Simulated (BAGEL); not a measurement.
# C5H8 (2,3-pentadiene) at B3LYP/6-31G(d) (density fitting with cc-pvqz-jkfit, spherical functions)

Aim: the energy change on altering one bond length of C5H8 (2,3-pentadiene) at B3LYP/6-31G* (density fitting with cc-pvqz-jkfit, spherical functions), from 2 runs. 

Program for the calculation: BAGEL 1.2.2.

1 further run of the same task is left out (set aside as unsound or not needed). Runs told in other sessions of the task aren't counted.

## 1. Starting point

C5H8: 13 atoms, total charge 0, spin state singlet. As SMILES, `CC=C=CC`. Geometry: relaxed at PBE0-D4/def2-TZVP.

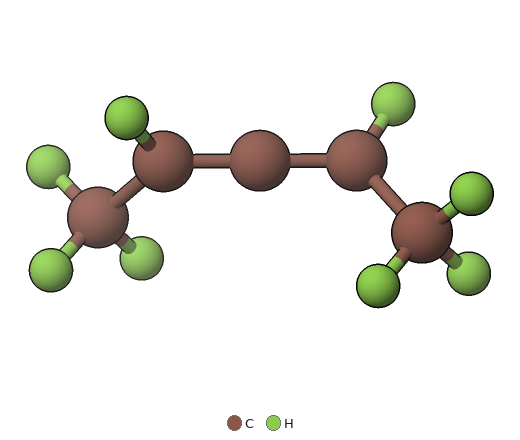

Viewed from a chosen angle; carbon brown, hydrogen green.

## 2. The energy at B3LYP/6-31G(d) (density fitting with cc-pvqz-jkfit, spherical functions)

job.json reads:

```json
{ "bagel" : [

{
  "title" : "molecule",
  "basis" : "6-31gs.json",
  "df_basis" : "cc-pvqz-jkfit",
  "angstrom" : true,
  "geometry" : [
    { "atom" : "C", "xyz" : [      -1.343300,       0.258450,       1.910400 ] },
    { "atom" : "C", "xyz" : [       0.052700,       0.058430,       1.405360 ] },
    { "atom" : "C", "xyz" : [       0.436390,       0.259500,       0.177050 ] },
    { "atom" : "C", "xyz" : [       0.813970,       0.456760,      -1.053760 ] },
    { "atom" : "C", "xyz" : [       0.797240,      -0.582990,      -2.131960 ] },
    { "atom" : "H", "xyz" : [      -1.743130,      -0.671330,       2.326210 ] },
    { "atom" : "H", "xyz" : [      -2.006850,       0.592460,       1.112610 ] },
    { "atom" : "H", "xyz" : [      -1.363890,       1.003340,       2.711670 ] },
    { "atom" : "H", "xyz" : [       0.796120,      -0.278280,       2.126890 ] },
    { "atom" : "H", "xyz" : [       1.172370,       1.448140,      -1.328280 ] },
    { "atom" : "H", "xyz" : [       0.423230,      -1.535100,      -1.755230 ] },
    { "atom" : "H", "xyz" : [       1.802160,      -0.741420,      -2.534860 ] },
    { "atom" : "H", "xyz" : [       0.163010,      -0.267940,      -2.966080 ] }
  ]
},

{ "title" : "ks", "xc_func" : "b3lyp", "charge" : 0 },

{ "title" : "print", "file" : "orbitals.molden", "orbitals" : true }

]}
```

The basis set 6-31G* is read from a file made from the Basis Set Exchange's data (not shown).

The run is started by

```sh
$ BAGEL_NUM_THREADS=1 BAGEL job.json > job.out
```

Output:

```text
* using 1 threads per process

  ===============================================================
  ===============================================================

  *** Geometry ***

  { "atom" : "C", "xyz" : [     -2.538469,      0.488400,      3.610133 ] },
  { "atom" : "C", "xyz" : [      0.099589,      0.110417,      2.655746 ] },
  { "atom" : "C", "xyz" : [      0.824658,      0.490384,      0.334576 ] },
  { "atom" : "C", "xyz" : [      1.538180,      0.863151,     -1.991318 ] },
  { "atom" : "C", "xyz" : [      1.506565,     -1.101691,     -4.028821 ] },
  { "atom" : "H", "xyz" : [     -3.294038,     -1.268630,      4.395900 ] },
  { "atom" : "H", "xyz" : [     -3.792397,      1.119587,      2.102528 ] },
  { "atom" : "H", "xyz" : [     -2.577379,      1.896038,      5.124314 ] },
  { "atom" : "H", "xyz" : [      1.504449,     -0.525873,      4.019240 ] },
  { "atom" : "H", "xyz" : [      2.215458,      2.736588,     -2.510085 ] },
  { "atom" : "H", "xyz" : [      0.799789,     -2.900919,     -3.316904 ] },
  { "atom" : "H", "xyz" : [      3.405589,     -1.401081,     -4.790191 ] },
  { "atom" : "H", "xyz" : [      0.308044,     -0.506333,     -5.605079 ] },

  Number of auxiliary basis functions:      938

  Since a DF basis is specified, we compute 2- and 3-index integrals:
    o Being stored without compression. Storage requirement is 0.055 GB

  Number of basis functions:       86
  Number of electrons      :       38

    * METHOD: MOLECULE                             1.08

  *** Kohn-Sham DFT ***

    * Removing 24874 points whose weight is below 1.00e-10
    * Grid points: 168904

  === Nuclear Repulsion ===
   152.8836917114

       - DIIS with orbital gradients will be used.

  === KS iteration (b3lyp / 6-31gs.json) ===
      0       -147.03531443          0.14248996           0.56
      1       -152.50317024          0.13921918           0.55
      2       -133.37838375          0.17673144           0.55
      3       -186.84722258          0.11094071           0.55
      4       -194.38656161          0.04196006           0.56
      5       -194.64040723          0.03541824           0.56
      6       -194.54453503          0.03767561           0.56
      7       -195.22604063          0.01098917           0.56
      8       -195.28783193          0.00186399           0.56
      9       -195.28936923          0.00040640           0.57
     10       -195.28940479          0.00029390           0.56
     11       -195.28944556          0.00004547           0.57
     12       -195.28944651          0.00000563           0.57
     13       -195.28944652          0.00000363           0.56
     14       -195.28944653          0.00000109           0.57
     15       -195.28944653          0.00000024           0.57
     16       -195.28944653          0.00000011           0.57
     17       -195.28944653          0.00000016           0.57
     18       -195.28944653          0.00000001           0.57
     19       -195.28944653          0.00000000           0.57
    * SCF iteration converged.

    * Permanent dipole moment:
           (    0.055946,     0.033281,     0.022704) a.u.

    * METHOD: KS                                  12.42

    * METHOD: PRINT                                0.02

  ===============================================================
```

It took 14 s on 1 thread of Arm Neoverse V1, shared host; peak memory 0.66 GiB.

## 3. The distorted shape at the same level

job.json reads:

```json
{ "bagel" : [

{
  "title" : "molecule",
  "basis" : "6-31gs.json",
  "df_basis" : "cc-pvqz-jkfit",
  "angstrom" : true,
  "geometry" : [
    { "atom" : "C", "xyz" : [      -1.494001,       0.282209,       1.970820 ] },
    { "atom" : "C", "xyz" : [      -0.098001,       0.082189,       1.465780 ] },
    { "atom" : "C", "xyz" : [       0.285689,       0.283259,       0.237470 ] },
    { "atom" : "C", "xyz" : [       0.663269,       0.480519,      -0.993340 ] },
    { "atom" : "C", "xyz" : [       0.646539,      -0.559231,      -2.071540 ] },
    { "atom" : "H", "xyz" : [      -1.893831,      -0.647571,       2.386630 ] },
    { "atom" : "H", "xyz" : [      -2.157551,       0.616219,       1.173030 ] },
    { "atom" : "H", "xyz" : [      -1.514591,       1.027099,       2.772090 ] },
    { "atom" : "H", "xyz" : [       0.645419,      -0.254521,       2.187310 ] },
    { "atom" : "H", "xyz" : [       1.021669,       1.471899,      -1.267860 ] },
    { "atom" : "H", "xyz" : [       0.272529,      -1.511341,      -1.694810 ] },
    { "atom" : "H", "xyz" : [       1.802160,      -0.741420,      -2.534860 ] },
    { "atom" : "H", "xyz" : [       0.012309,      -0.244181,      -2.905660 ] }
  ]
},

{
  "title" : "ks",
  "xc_func" : "b3lyp"
},

{
  "title" : "print",
  "file" : "orbitals.molden",
  "orbitals" : true
}

]}
```

The basis set 6-31G* is read from a file made from the Basis Set Exchange's data (not shown).

The run is started by

```sh
$ BAGEL_NUM_THREADS=1 BAGEL job.json > job.out
```

Output:

```text
* using 1 threads per process

  ===============================================================
  ===============================================================

  *** Geometry ***

  { "atom" : "C", "xyz" : [     -2.823253,      0.533298,      3.724310 ] },
  { "atom" : "C", "xyz" : [     -0.185195,      0.155315,      2.769923 ] },
  { "atom" : "C", "xyz" : [      0.539874,      0.535282,      0.448753 ] },
  { "atom" : "C", "xyz" : [      1.253397,      0.908049,     -1.877141 ] },
  { "atom" : "C", "xyz" : [      1.221782,     -1.056793,     -3.914643 ] },
  { "atom" : "H", "xyz" : [     -3.578822,     -1.223732,      4.510077 ] },
  { "atom" : "H", "xyz" : [     -4.077180,      1.164485,      2.216705 ] },
  { "atom" : "H", "xyz" : [     -2.862162,      1.940936,      5.238491 ] },
  { "atom" : "H", "xyz" : [      1.219665,     -0.480975,      4.133417 ] },
  { "atom" : "H", "xyz" : [      1.930675,      2.781486,     -2.395908 ] },
  { "atom" : "H", "xyz" : [      0.515005,     -2.856021,     -3.202727 ] },
  { "atom" : "H", "xyz" : [      3.405589,     -1.401081,     -4.790191 ] },
  { "atom" : "H", "xyz" : [      0.023261,     -0.461435,     -5.490902 ] },

  Number of auxiliary basis functions:      938

  Since a DF basis is specified, we compute 2- and 3-index integrals:
    o Being stored without compression. Storage requirement is 0.055 GB

  Number of basis functions:       86
  Number of electrons      :       38

    * METHOD: MOLECULE                             1.11

  *** Kohn-Sham DFT ***

    * Removing 24639 points whose weight is below 1.00e-10
    * Grid points: 169139

  === Nuclear Repulsion ===
   152.2941356908

       - DIIS with orbital gradients will be used.

  === KS iteration (b3lyp / 6-31gs.json) ===
      0       -147.16355194          0.14220016           0.59
      1       -152.68839676          0.13821382           0.59
      2       -133.59749513          0.17645688           0.58
      3       -186.06742607          0.11267193           0.58
      4       -194.12777059          0.04765416           0.59
      5       -194.06088776          0.04781880           0.58
      6       -194.52923230          0.03829005           0.59
      7       -195.25925350          0.00569114           0.58
      8       -195.27192962          0.00352043           0.59
      9       -195.27756500          0.00113042           0.59
     10       -195.27810292          0.00039529           0.59
     11       -195.27817851          0.00012513           0.58
     12       -195.27818442          0.00006418           0.58
     13       -195.27818640          0.00000841           0.58
     14       -195.27818643          0.00000196           0.59
     15       -195.27818643          0.00000073           0.58
     16       -195.27818644          0.00000035           0.58
     17       -195.27818644          0.00000007           0.58
     18       -195.27818644          0.00000004           0.59
     19       -195.27818644          0.00000001           0.58
     20       -195.27818644          0.00000000           0.58
    * SCF iteration converged.

    * Permanent dipole moment:
           (    0.114397,     0.016150,    -0.027147) a.u.

    * METHOD: KS                                  13.46

    * METHOD: PRINT                                0.02

  ===============================================================
```

It took 15 s on 1 thread of Arm Neoverse V1, shared host; peak memory 0.66 GiB.

## 4. Summary of results

Level: B3LYP/6-31G* (density fitting with cc-pvqz-jkfit, spherical functions).

```
                                                          quantity          value
                                         first shape: total energy  -195.28945 Eh
                                        first shape: dipole moment         0.18 D
                                          first shape: HOMO energy       -6.57 eV
                                          first shape: LUMO energy        0.97 eV
                                        first shape: HOMO–LUMO gap        7.54 eV
                                     distorted shape: total energy  -195.27819 Eh
                                    distorted shape: dipole moment         0.30 D
                                      distorted shape: HOMO energy       -6.57 eV
                                      distorted shape: LUMO energy        0.82 eV
                                    distorted shape: HOMO–LUMO gap        7.39 eV
energy change with the C5–H12 bond stretched from 1.094 to 1.258 Å       0.306 eV
```

**Reading.** With the C5–H12 bond stretched from 1.094 to 1.258 Å the energy rises by 0.31 eV (29.6 kJ/mol). The first shape isn't relaxed at this level, so the change isn't measured from a minimum.
